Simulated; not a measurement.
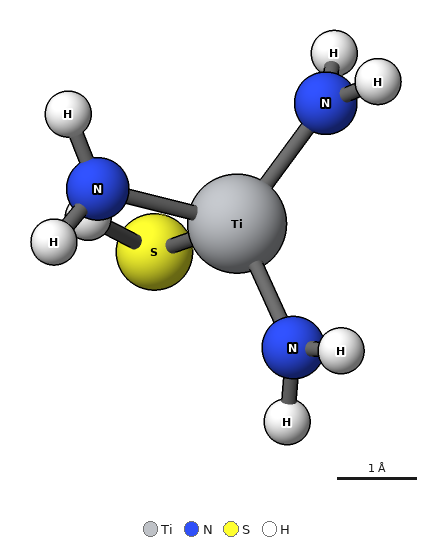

Fig. 1: The starting structure (ball-and-stick view, seen at a tilt). Sticks mark near contacts.

Molecular dynamics of TiN₃H₇S (part 1 of 3)

TiN₃H₇S, computed with RKS BLYP-D4/def2-SVP.

It belongs to a series of runs on one base structure; here: dynamics from the highest image of the converged band.

**Input file**
```yaml
crystal:
  periodic: [false, false, false]
  atoms:
    - { symbol: Ti, position_ang: [-0.305022, 0.186951, -0.064043] }
    - { symbol: "N", position_ang: [1.428871, -0.644887, -0.689507] }
    - { symbol: S, position_ang: [-0.679805, 0.955672, -2.106676] }
    - { symbol: H, position_ang: [0.678193, 0.088043, -1.769066] }
    - { symbol: "N", position_ang: [0.078063, 1.542425, 1.200452] }
    - { symbol: "N", position_ang: [-1.515409, -1.162824, 0.483841] }
    - { symbol: H, position_ang: [1.537292, -1.620674, -0.986217] }
    - { symbol: H, position_ang: [2.348351, -0.20166, -0.585938] }
    - { symbol: H, position_ang: [0.112722, 2.545608, 0.983131] }
    - { symbol: H, position_ang: [0.179587, 1.411321, 2.214948] }
    - { symbol: H, position_ang: [-2.267928, -1.535676, -0.107669] }
    - { symbol: H, position_ang: [-1.594917, -1.5642, 1.426848] }
basis:
  gaussian: { orbitals: def2-SVP }
hamiltonian:
  xc: blyp
  dispersion: d4
md:
  timestep: 0.5
  n_steps: 200
  ensemble: nve
  temperature: 100.0
  initial_velocities: maxwell_boltzmann
  seed: 11652
```

Hardware: 4 threads of Arm Neoverse N1, 16 GiB of memory available, shared host.

Launch command:
```bash
dft run input.yaml --threads 4 --pin off --max-ram 5120MiB --backend cpu --events-out ev --progress --plain --runs-dir out
```

**Output**
```
Engine: dft, aarch64-unknown-linux-gnu
Functional definition: BLYP
  parameter beta = 0.0042
  parameter a = 0.04918
  parameter b = 0.132
  parameter c = 0.2533
  parameter d = 0.349
  exchange = b88_x(beta = beta)
  correlation = lyp_c(a = a, b = b, c = c, d = d)
1507 factors; their error is unknown
mean field evaluation 1: about -38500.7015 eV, gradient 1.1e2 eV
mean field evaluation 2: about -38175.7225 eV, gradient 3.8e2 eV
mean field evaluation 4: about -38361.4953 eV, gradient 3.0e2 eV
mean field evaluation 8: about -38527.2087 eV, gradient 2.2e-1 eV
mean field -38527.20877878 eV, -1415.8488079401 hartree, gradient 2.4e-5 eV, S^2 0.000000; 0 other end points of the search recorded, 0 dependent functions left out
the calculation of the forces begins
reference -38527.20923675 eV, -1415.8488247700 hartree; 33, 33 occupied and 93, 93 virtual orbitals, 1507 factors
md step     0: t =     0.00 fs  T =   100.0 K  F+E_penalty+E_count = -38527.84210455 eV  E_kin = 0.129260 eV  conserved = -38527.71284455 eV  (50 SCF iters)
these checks for a lower state are left out or cut short: starts, cluster_reference, orbital_swaps, neighbouring_geometries, increment
1507 factors; their error is unknown
mean field evaluation 16: about -38527.2033 eV, gradient 7.1e-5 eV
mean field -38527.20329505 eV, -1415.8486064169 hartree, gradient 2.1e-5 eV, S^2 0.000000; 0 other end points of the search recorded, 0 dependent functions left out
the calculation of the forces begins
reference -38527.20375300 eV, -1415.8486232460 hartree; 33, 33 occupied and 93, 93 virtual orbitals, 1507 factors
md step     1: t =     0.50 fs  T =    96.9 K  F+E_penalty+E_count = -38527.83803392 eV  E_kin = 0.125264 eV  conserved = -38527.71276965 eV  (36 SCF iters, 3 dispersion substeps)
[... from here on the SCF iterations and repeated set-up lines of each step are left out, up to the last step ...]
md step     2: t =     1.00 fs  T =    88.8 K  F+E_penalty+E_count = -38527.82729335 eV  E_kin = 0.114775 eV  conserved = -38527.71251809 eV  (37 SCF iters, 3 dispersion substeps)
md step     3: t =     1.50 fs  T =    78.7 K  F+E_penalty+E_count = -38527.81386877 eV  E_kin = 0.101680 eV  conserved = -38527.71218859 eV  (37 SCF iters, 3 dispersion substeps)
md step     4: t =     2.00 fs  T =    70.4 K  F+E_penalty+E_count = -38527.80289608 eV  E_kin = 0.090962 eV  conserved = -38527.71193453 eV  (37 SCF iters, 3 dispersion substeps)
md step     5: t =     2.50 fs  T =    66.9 K  F+E_penalty+E_count = -38527.79831372 eV  E_kin = 0.086432 eV  conserved = -38527.71188137 eV  (36 SCF iters, 3 dispersion substeps)
md step     6: t =     3.00 fs  T =    68.8 K  F+E_penalty+E_count = -38527.80096139 eV  E_kin = 0.088912 eV  conserved = -38527.71204959 eV  (36 SCF iters, 3 dispersion substeps)
md step     7: t =     3.50 fs  T =    74.2 K  F+E_penalty+E_count = -38527.80826374 eV  E_kin = 0.095921 eV  conserved = -38527.71234309 eV  (36 SCF iters, 3 dispersion substeps)
md step     8: t =     4.00 fs  T =    79.7 K  F+E_penalty+E_count = -38527.81567857 eV  E_kin = 0.103067 eV  conserved = -38527.71261134 eV  (37 SCF iters, 3 dispersion substeps)
md step     9: t =     4.50 fs  T =    82.2 K  F+E_penalty+E_count = -38527.81899157 eV  E_kin = 0.106257 eV  conserved = -38527.71273481 eV  (35 SCF iters, 3 dispersion substeps)
md step    10: t =     5.00 fs  T =    80.1 K  F+E_penalty+E_count = -38527.81617892 eV  E_kin = 0.103503 eV  conserved = -38527.71267559 eV  (35 SCF iters, 3 dispersion substeps)
md step    11: t =     5.50 fs  T =    73.9 K  F+E_penalty+E_count = -38527.80805369 eV  E_kin = 0.095581 eV  conserved = -38527.71247319 eV  (37 SCF iters, 3 dispersion substeps)
md step    12: t =     6.00 fs  T =    66.1 K  F+E_penalty+E_count = -38527.79769550 eV  E_kin = 0.085483 eV  conserved = -38527.71221240 eV  (37 SCF iters, 3 dispersion substeps)
md step    13: t =     6.50 fs  T =    59.7 K  F+E_penalty+E_count = -38527.78914593 eV  E_kin = 0.077161 eV  conserved = -38527.71198499 eV  (35 SCF iters, 3 dispersion substeps)
md step    14: t =     7.00 fs  T =    57.3 K  F+E_penalty+E_count = -38527.78595724 eV  E_kin = 0.074095 eV  conserved = -38527.71186270 eV  (36 SCF iters, 3 dispersion substeps)
md step    15: t =     7.50 fs  T =    60.5 K  F+E_penalty+E_count = -38527.79004334 eV  E_kin = 0.078162 eV  conserved = -38527.71188120 eV  (36 SCF iters, 3 dispersion substeps)
md step    16: t =     8.00 fs  T =    68.9 K  F+E_penalty+E_count = -38527.80110488 eV  E_kin = 0.089071 eV  conserved = -38527.71203342 eV  (37 SCF iters, 3 dispersion substeps)
md step    17: t =     8.50 fs  T =    80.8 K  F+E_penalty+E_count = -38527.81674581 eV  E_kin = 0.104476 eV  conserved = -38527.71227019 eV  (36 SCF iters, 3 dispersion substeps)
md step    18: t =     9.00 fs  T =    93.4 K  F+E_penalty+E_count = -38527.83327034 eV  E_kin = 0.120762 eV  conserved = -38527.71250861 eV  (36 SCF iters, 3 dispersion substeps)
md step    19: t =     9.50 fs  T =   103.9 K  F+E_penalty+E_count = -38527.84700887 eV  E_kin = 0.134358 eV  conserved = -38527.71265126 eV  (37 SCF iters, 3 dispersion substeps)
md step    20: t =    10.00 fs  T =   110.8 K  F+E_penalty+E_count = -38527.85584627 eV  E_kin = 0.143226 eV  conserved = -38527.71262032 eV  (36 SCF iters, 3 dispersion substeps)
md step    21: t =    10.50 fs  T =   114.5 K  F+E_penalty+E_count = -38527.86042286 eV  E_kin = 0.148028 eV  conserved = -38527.71239513 eV  (36 SCF iters, 3 dispersion substeps)
md step    22: t =    11.00 fs  T =   117.9 K  F+E_penalty+E_count = -38527.86440320 eV  E_kin = 0.152361 eV  conserved = -38527.71204186 eV  (35 SCF iters, 3 dispersion substeps)
md step    23: t =    11.50 fs  T =   125.1 K  F+E_penalty+E_count = -38527.87341188 eV  E_kin = 0.161711 eV  conserved = -38527.71170110 eV  (35 SCF iters, 3 dispersion substeps)
md step    24: t =    12.00 fs  T =   140.3 K  F+E_penalty+E_count = -38527.89286804 eV  E_kin = 0.181344 eV  conserved = -38527.71152414 eV  (34 SCF iters, 3 dispersion substeps)
md step    25: t =    12.50 fs  T =   165.6 K  F+E_penalty+E_count = -38527.92569798 eV  E_kin = 0.214106 eV  conserved = -38527.71159214 eV  (35 SCF iters, 3 dispersion substeps)
md step    26: t =    13.00 fs  T =   200.6 K  F+E_penalty+E_count = -38527.97113019 eV  E_kin = 0.259248 eV  conserved = -38527.71188177 eV  (35 SCF iters, 3 dispersion substeps)
md step    27: t =    13.50 fs  T =   242.0 K  F+E_penalty+E_count = -38528.02508372 eV  E_kin = 0.312774 eV  conserved = -38527.71230964 eV  (25 SCF iters, 3 dispersion substeps)
md step    28: t =    14.00 fs  T =   285.2 K  F+E_penalty+E_count = -38528.08151427 eV  E_kin = 0.368697 eV  conserved = -38527.71281678 eV  (35 SCF iters, 3 dispersion substeps)
md step    29: t =    14.50 fs  T =   325.0 K  F+E_penalty+E_count = -38528.13348607 eV  E_kin = 0.420069 eV  conserved = -38527.71341739 eV  (35 SCF iters, 3 dispersion substeps)
md step    30: t =    15.00 fs  T =   355.2 K  F+E_penalty+E_count = -38528.17326296 eV  E_kin = 0.459116 eV  conserved = -38527.71414686 eV  (35 SCF iters, 3 dispersion substeps)
md step    31: t =    15.50 fs  T =   369.2 K  F+E_penalty+E_count = -38528.19217328 eV  E_kin = 0.477281 eV  conserved = -38527.71489267 eV  (35 SCF iters, 3 dispersion substeps)
md step    32: t =    16.00 fs  T =   361.6 K  F+E_penalty+E_count = -38528.18263743 eV  E_kin = 0.467440 eV  conserved = -38527.71519774 eV  (35 SCF iters, 3 dispersion substeps)
md step    33: t =    16.50 fs  T =   333.1 K  F+E_penalty+E_count = -38528.14486019 eV  E_kin = 0.430516 eV  conserved = -38527.71434414 eV  (35 SCF iters, 3 dispersion substeps)
md step    34: t =    17.00 fs  T =   297.2 K  F+E_penalty+E_count = -38528.09624112 eV  E_kin = 0.384112 eV  conserved = -38527.71212941 eV  (35 SCF iters, 3 dispersion substeps)
md step    35: t =    17.50 fs  T =   280.3 K  F+E_penalty+E_count = -38528.07220787 eV  E_kin = 0.362320 eV  conserved = -38527.70988812 eV  (36 SCF iters, 3 dispersion substeps)
md step    36: t =    18.00 fs  T =   306.4 K  F+E_penalty+E_count = -38528.10585167 eV  E_kin = 0.396028 eV  conserved = -38527.70982381 eV  (37 SCF iters, 3 dispersion substeps)
md step    37: t =    18.50 fs  T =   375.4 K  F+E_penalty+E_count = -38528.19755868 eV  E_kin = 0.485180 eV  conserved = -38527.71237828 eV  (36 SCF iters, 3 dispersion substeps)
md step    38: t =    19.00 fs  T =   459.5 K  F+E_penalty+E_count = -38528.30950045 eV  E_kin = 0.594011 eV  conserved = -38527.71548994 eV  (36 SCF iters, 3 dispersion substeps)
md step    39: t =    19.50 fs  T =   523.9 K  F+E_penalty+E_count = -38528.39427680 eV  E_kin = 0.677209 eV  conserved = -38527.71706794 eV  (37 SCF iters, 3 dispersion substeps)
md step    40: t =    20.00 fs  T =   548.2 K  F+E_penalty+E_count = -38528.42540227 eV  E_kin = 0.708652 eV  conserved = -38527.71675012 eV  (36 SCF iters, 3 dispersion substeps)
md step    41: t =    20.50 fs  T =   533.1 K  F+E_penalty+E_count = -38528.40447821 eV  E_kin = 0.689142 eV  conserved = -38527.71533655 eV  (36 SCF iters, 3 dispersion substeps)
md step    42: t =    21.00 fs  T =   492.8 K  F+E_penalty+E_count = -38528.35071897 eV  E_kin = 0.636996 eV  conserved = -38527.71372345 eV  (25 SCF iters, 3 dispersion substeps)
md step    43: t =    21.50 fs  T =   445.0 K  F+E_penalty+E_count = -38528.28768007 eV  E_kin = 0.575225 eV  conserved = -38527.71245492 eV  (36 SCF iters, 3 dispersion substeps)
md step    44: t =    22.00 fs  T =   404.5 K  F+E_penalty+E_count = -38528.23458608 eV  E_kin = 0.522874 eV  conserved = -38527.71171232 eV  (36 SCF iters, 3 dispersion substeps)
md step    45: t =    22.50 fs  T =   380.3 K  F+E_penalty+E_count = -38528.20306057 eV  E_kin = 0.491631 eV  conserved = -38527.71143006 eV  (37 SCF iters, 3 dispersion substeps)
md step    46: t =    23.00 fs  T =   376.2 K  F+E_penalty+E_count = -38528.19775030 eV  E_kin = 0.486318 eV  conserved = -38527.71143229 eV  (35 SCF iters, 3 dispersion substeps)
md step    47: t =    23.50 fs  T =   392.4 K  F+E_penalty+E_count = -38528.21880270 eV  E_kin = 0.507239 eV  conserved = -38527.71156404 eV  (35 SCF iters, 3 dispersion substeps)
md step    48: t =    24.00 fs  T =   427.3 K  F+E_penalty+E_count = -38528.26416634 eV  E_kin = 0.552380 eV  conserved = -38527.71178654 eV  (35 SCF iters, 3 dispersion substeps)
md step    49: t =    24.50 fs  T =   478.1 K  F+E_penalty+E_count = -38528.33024426 eV  E_kin = 0.618041 eV  conserved = -38527.71220295 eV  (35 SCF iters, 3 dispersion substeps)
md step    50: t =    25.00 fs  T =   539.6 K  F+E_penalty+E_count = -38528.41047395 eV  E_kin = 0.697454 eV  conserved = -38527.71301993 eV  (35 SCF iters, 3 dispersion substeps)
md step    51: t =    25.50 fs  T =   602.0 K  F+E_penalty+E_count = -38528.49251624 eV  E_kin = 0.778088 eV  conserved = -38527.71442784 eV  (35 SCF iters, 3 dispersion substeps)
md step    52: t =    26.00 fs  T =   649.6 K  F+E_penalty+E_count = -38528.55601352 eV  E_kin = 0.839655 eV  conserved = -38527.71635845 eV  (35 SCF iters, 3 dispersion substeps)
md step    53: t =    26.50 fs  T =   662.7 K  F+E_penalty+E_count = -38528.57470137 eV  E_kin = 0.856605 eV  conserved = -38527.71809661 eV  (35 SCF iters, 3 dispersion substeps)
md step    54: t =    27.00 fs  T =   626.8 K  F+E_penalty+E_count = -38528.52826888 eV  E_kin = 0.810200 eV  conserved = -38527.71806879 eV  (35 SCF iters, 3 dispersion substeps)
md step    55: t =    27.50 fs  T =   549.6 K  F+E_penalty+E_count = -38528.42530833 eV  E_kin = 0.710447 eV  conserved = -38527.71486136 eV  (35 SCF iters, 3 dispersion substeps)
md step    56: t =    28.00 fs  T =   472.1 K  F+E_penalty+E_count = -38528.32019556 eV  E_kin = 0.610263 eV  conserved = -38527.70993241 eV  (35 SCF iters, 3 dispersion substeps)
md step    57: t =    28.50 fs  T =   448.2 K  F+E_penalty+E_count = -38528.28738243 eV  E_kin = 0.579288 eV  conserved = -38527.70809404 eV  (26 SCF iters, 3 dispersion substeps)
md step    58: t =    29.00 fs  T =   496.5 K  F+E_penalty+E_count = -38528.35340008 eV  E_kin = 0.641772 eV  conserved = -38527.71162815 eV  (36 SCF iters, 3 dispersion substeps)
md step    59: t =    29.50 fs  T =   580.0 K  F+E_penalty+E_count = -38528.46639135 eV  E_kin = 0.749718 eV  conserved = -38527.71667317 eV  (36 SCF iters, 3 dispersion substeps)
md step    60: t =    30.00 fs  T =   641.9 K  F+E_penalty+E_count = -38528.54866622 eV  E_kin = 0.829775 eV  conserved = -38527.71889138 eV  (36 SCF iters, 3 dispersion substeps)
md step    61: t =    30.50 fs  T =   651.4 K  F+E_penalty+E_count = -38528.55992695 eV  E_kin = 0.842015 eV  conserved = -38527.71791203 eV  (35 SCF iters, 3 dispersion substeps)
md step    62: t =    31.00 fs  T =   612.8 K  F+E_penalty+E_count = -38528.50769094 eV  E_kin = 0.792114 eV  conserved = -38527.71557671 eV  (35 SCF iters, 3 dispersion substeps)
md step    63: t =    31.50 fs  T =   548.9 K  F+E_penalty+E_count = -38528.42292376 eV  E_kin = 0.709483 eV  conserved = -38527.71344062 eV  (35 SCF iters, 3 dispersion substeps)
md step    64: t =    32.00 fs  T =   483.0 K  F+E_penalty+E_count = -38528.33646047 eV  E_kin = 0.624354 eV  conserved = -38527.71210615 eV  (35 SCF iters, 3 dispersion substeps)
md step    65: t =    32.50 fs  T =   430.9 K  F+E_penalty+E_count = -38528.26855831 eV  E_kin = 0.557038 eV  conserved = -38527.71152013 eV  (36 SCF iters, 3 dispersion substeps)
md step    66: t =    33.00 fs  T =   400.1 K  F+E_penalty+E_count = -38528.22857335 eV  E_kin = 0.517183 eV  conserved = -38527.71139041 eV  (36 SCF iters, 3 dispersion substeps)
md step    67: t =    33.50 fs  T =   392.5 K  F+E_penalty+E_count = -38528.21877881 eV  E_kin = 0.507309 eV  conserved = -38527.71147012 eV  (36 SCF iters, 3 dispersion substeps)
md step    68: t =    34.00 fs  T =   407.1 K  F+E_penalty+E_count = -38528.23791253 eV  E_kin = 0.526227 eV  conserved = -38527.71168503 eV  (36 SCF iters, 3 dispersion substeps)
md step    69: t =    34.50 fs  T =   441.1 K  F+E_penalty+E_count = -38528.28234139 eV  E_kin = 0.570201 eV  conserved = -38527.71214054 eV  (36 SCF iters, 3 dispersion substeps)
md step    70: t =    35.00 fs  T =   488.6 K  F+E_penalty+E_count = -38528.34464726 eV  E_kin = 0.631599 eV  conserved = -38527.71304782 eV  (36 SCF iters, 3 dispersion substeps)
md step    71: t =    35.50 fs  T =   538.6 K  F+E_penalty+E_count = -38528.41081704 eV  E_kin = 0.696247 eV  conserved = -38527.71456990 eV  (36 SCF iters, 3 dispersion substeps)
md step    72: t =    36.00 fs  T =   574.0 K  F+E_penalty+E_count = -38528.45853363 eV  E_kin = 0.741992 eV  conserved = -38527.71654190 eV  (26 SCF iters, 3 dispersion substeps)
md step    73: t =    36.50 fs  T =   574.6 K  F+E_penalty+E_count = -38528.46084692 eV  E_kin = 0.742762 eV  conserved = -38527.71808500 eV  (35 SCF iters, 3 dispersion substeps)
md step    74: t =    37.00 fs  T =   528.2 K  F+E_penalty+E_count = -38528.40035095 eV  E_kin = 0.682785 eV  conserved = -38527.71756552 eV  (35 SCF iters, 3 dispersion substeps)
md step    75: t =    37.50 fs  T =   447.5 K  F+E_penalty+E_count = -38528.29240577 eV  E_kin = 0.578412 eV  conserved = -38527.71399418 eV  (35 SCF iters, 3 dispersion substeps)
md step    76: t =    38.00 fs  T =   375.8 K  F+E_penalty+E_count = -38528.19534744 eV  E_kin = 0.485721 eV  conserved = -38527.70962605 eV  (36 SCF iters, 3 dispersion substeps)
md step    77: t =    38.50 fs  T =   360.0 K  F+E_penalty+E_count = -38528.17436265 eV  E_kin = 0.465280 eV  conserved = -38527.70908302 eV  (36 SCF iters, 3 dispersion substeps)
md step    78: t =    39.00 fs  T =   405.5 K  F+E_penalty+E_count = -38528.23726957 eV  E_kin = 0.524129 eV  conserved = -38527.71314093 eV  (36 SCF iters, 3 dispersion substeps)
md step    79: t =    39.50 fs  T =   469.6 K  F+E_penalty+E_count = -38528.32435260 eV  E_kin = 0.606972 eV  conserved = -38527.71738109 eV  (36 SCF iters, 3 dispersion substeps)
md step    80: t =    40.00 fs  T =   503.3 K  F+E_penalty+E_count = -38528.36902260 eV  E_kin = 0.650581 eV  conserved = -38527.71844167 eV  (36 SCF iters, 3 dispersion substeps)
md step    81: t =    40.50 fs  T =   488.5 K  F+E_penalty+E_count = -38528.34830460 eV  E_kin = 0.631484 eV  conserved = -38527.71682095 eV  (35 SCF iters, 3 dispersion substeps)
md step    82: t =    41.00 fs  T =   437.7 K  F+E_penalty+E_count = -38528.28022703 eV  E_kin = 0.565727 eV  conserved = -38527.71450032 eV  (35 SCF iters, 3 dispersion substeps)
md step    83: t =    41.50 fs  T =   374.1 K  F+E_penalty+E_count = -38528.19641460 eV  E_kin = 0.483624 eV  conserved = -38527.71279037 eV  (35 SCF iters, 3 dispersion substeps)
md step    84: t =    42.00 fs  T =   317.0 K  F+E_penalty+E_count = -38528.12173913 eV  E_kin = 0.409768 eV  conserved = -38527.71197162 eV  (36 SCF iters, 3 dispersion substeps)
md step    85: t =    42.50 fs  T =   276.2 K  F+E_penalty+E_count = -38528.06870332 eV  E_kin = 0.356955 eV  conserved = -38527.71174804 eV  (36 SCF iters, 3 dispersion substeps)
md step    86: t =    43.00 fs  T =   254.7 K  F+E_penalty+E_count = -38528.04090950 eV  E_kin = 0.329164 eV  conserved = -38527.71174503 eV  (36 SCF iters, 3 dispersion substeps)
md step    87: t =    43.50 fs  T =   252.6 K  F+E_penalty+E_count = -38528.03831797 eV  E_kin = 0.326539 eV  conserved = -38527.71177910 eV  (24 SCF iters, 3 dispersion substeps)
md step    88: t =    44.00 fs  T =   269.3 K  F+E_penalty+E_count = -38528.06001352 eV  E_kin = 0.348111 eV  conserved = -38527.71190268 eV  (36 SCF iters, 3 dispersion substeps)
md step    89: t =    44.50 fs  T =   302.7 K  F+E_penalty+E_count = -38528.10356261 eV  E_kin = 0.391239 eV  conserved = -38527.71232403 eV  (36 SCF iters, 3 dispersion substeps)
md step    90: t =    45.00 fs  T =   347.2 K  F+E_penalty+E_count = -38528.16209246 eV  E_kin = 0.448815 eV  conserved = -38527.71327767 eV  (36 SCF iters, 3 dispersion substeps)
md step    91: t =    45.50 fs  T =   391.7 K  F+E_penalty+E_count = -38528.22117292 eV  E_kin = 0.506335 eV  conserved = -38527.71483832 eV  (36 SCF iters, 3 dispersion substeps)
md step    92: t =    46.00 fs  T =   419.2 K  F+E_penalty+E_count = -38528.25849298 eV  E_kin = 0.541859 eV  conserved = -38527.71663393 eV  (35 SCF iters, 3 dispersion substeps)
md step    93: t =    46.50 fs  T =   412.3 K  F+E_penalty+E_count = -38528.25054674 eV  E_kin = 0.532976 eV  conserved = -38527.71757076 eV  (35 SCF iters, 3 dispersion substeps)
md step    94: t =    47.00 fs  T =   366.1 K  F+E_penalty+E_count = -38528.18941978 eV  E_kin = 0.473233 eV  conserved = -38527.71618721 eV  (35 SCF iters, 3 dispersion substeps)
md step    95: t =    47.50 fs  T =   301.7 K  F+E_penalty+E_count = -38528.10243411 eV  E_kin = 0.389987 eV  conserved = -38527.71244737 eV  (36 SCF iters, 3 dispersion substeps)
md step    96: t =    48.00 fs  T =   262.3 K  F+E_penalty+E_count = -38528.04853949 eV  E_kin = 0.339093 eV  conserved = -38527.70944623 eV  (36 SCF iters, 3 dispersion substeps)
md step    97: t =    48.50 fs  T =   279.7 K  F+E_penalty+E_count = -38528.07215496 eV  E_kin = 0.361509 eV  conserved = -38527.71064556 eV  (36 SCF iters, 3 dispersion substeps)
md step    98: t =    49.00 fs  T =   341.2 K  F+E_penalty+E_count = -38528.15582033 eV  E_kin = 0.440984 eV  conserved = -38527.71483673 eV  (36 SCF iters, 3 dispersion substeps)
md step    99: t =    49.50 fs  T =   401.6 K  F+E_penalty+E_count = -38528.23685379 eV  E_kin = 0.519050 eV  conserved = -38527.71780419 eV  (36 SCF iters, 3 dispersion substeps)
md step   100: t =    50.00 fs  T =   424.6 K  F+E_penalty+E_count = -38528.26652904 eV  E_kin = 0.548815 eV  conserved = -38527.71771405 eV  (35 SCF iters, 3 dispersion substeps)
```

Run time: the BLYP-D4/def2-SVP dynamics run behind this (12 atoms in its input) took 10 min (wall time) on 4 threads of Arm Neoverse N1. The machine was shared, and the program was a development build.
